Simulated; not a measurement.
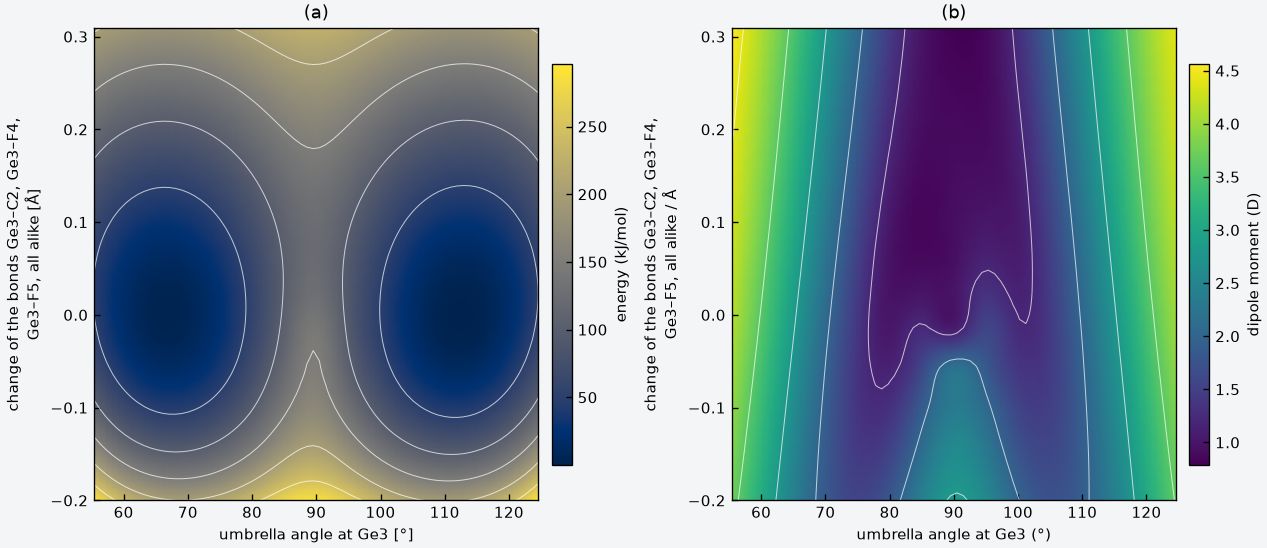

CF₂GeN, SMILES N#[C][Ge]([F])[F], spin multiplicity 2. The first coordinate is: umbrella angle at Ge3 (between each of its bonds and their common axis; 90 is planar); the second: change of the bonds Ge3–C2, Ge3–F4, Ge3–F5, all alike. Nothing is relaxed (all other coordinates rigid). The grid has 15 × 15 points. Points are written as (first, second). All energies are given in kJ/mol relative to the relaxed molecule at the same level. Computed with UKS PBE-D4/def2-SVP.

Panel (a) is the energy; panel (b) is the computed dipole moment, in D.

The picture shows a smooth colour map with a few white contour lines. Between grid points the surface is interpolated.

Q: How does the dipole moment vary over the map, and what is it at the lowest grid point?

A: Leaving out the highest fifth of the energies, it runs from 0.85 D at (85.1°, 0.091 Å) to 4.48 D at (55.4°, 0.236 Å). At the lowest grid point, (114.7°, 0.018 Å), it is 2.76 D.

```
second ↓, first →  55.4  60.3  65.3  70.2  75.2  80.1  85.1  90.0  94.9  99.9  104.8  109.8  114.7  119.7  124.6
            0.309  4.57  4.08  3.47  2.79  2.08  1.44  0.98  0.80  0.87  1.28   1.92   2.63   3.32   3.93   4.40
            0.273  4.52  4.03  3.40  2.72  2.00  1.38  0.96  0.83  0.87  1.23   1.85   2.56   3.25   3.88   4.36
            0.236  4.48  3.97  3.33  2.64  1.92  1.31  0.94  0.86  0.88  1.18   1.78   2.49   3.19   3.83   4.32
            0.200  4.43  3.91  3.26  2.56  1.84  1.23  0.91  0.88  0.89  1.13   1.70   2.42   3.12   3.77   4.28
            0.164  4.39  3.85  3.19  2.48  1.75  1.15  0.88  0.90  0.91  1.09   1.63   2.34   3.05   3.72   4.24
            0.127  4.34  3.79  3.11  2.39  1.65  1.07  0.86  0.92  0.96  1.07   1.56   2.27   2.98   3.65   4.20
            0.091  4.29  3.72  3.03  2.30  1.57  1.01  0.85  0.93  1.04  1.06   1.50   2.19   2.91   3.59   4.15
            0.055  4.24  3.65  2.95  2.21  1.48  0.97  0.89  0.94  1.17  1.09   1.46   2.12   2.83   3.53   4.10
            0.018  4.18  3.58  2.86  2.12  1.41  0.97  1.02  0.98  1.36  1.15   1.43   2.05   2.76   3.46   4.05
           −0.018  4.12  3.50  2.78  2.04  1.36  1.03  1.27  1.14  1.60  1.25   1.42   1.99   2.68   3.38   3.99
           −0.055  4.05  3.41  2.69  1.97  1.34  1.14  1.58  2.17  1.84  1.38   1.44   1.94   2.61   3.31   3.92
           −0.091  3.98  3.33  2.61  1.91  1.35  1.28  1.83  2.33  2.05  1.53   1.48   1.91   2.54   3.23   3.86
           −0.127  3.90  3.25  2.53  1.86  1.39  1.45  2.04  2.49  2.23  1.69   1.54   1.89   2.48   3.15   3.78
           −0.164  3.82  3.16  2.46  1.83  1.46  1.63  2.24  2.67  2.41  1.86   1.64   1.88   2.42   3.08   3.71
           −0.200  3.73  3.08  2.39  1.82  1.56  1.82  2.44  2.84  2.58  2.03   1.74   1.90   2.38   3.01   3.63
```

The run behind this (5 atoms in its input) needed 18 min of wall time on one thread of Arm Neoverse V2. The command was `dft run input.yaml --threads 1 --pin off --max-ram 2560MiB --backend cpu --events-out ev --progress --plain --runs-dir out`. The host was shared with other jobs. The program was a development build.
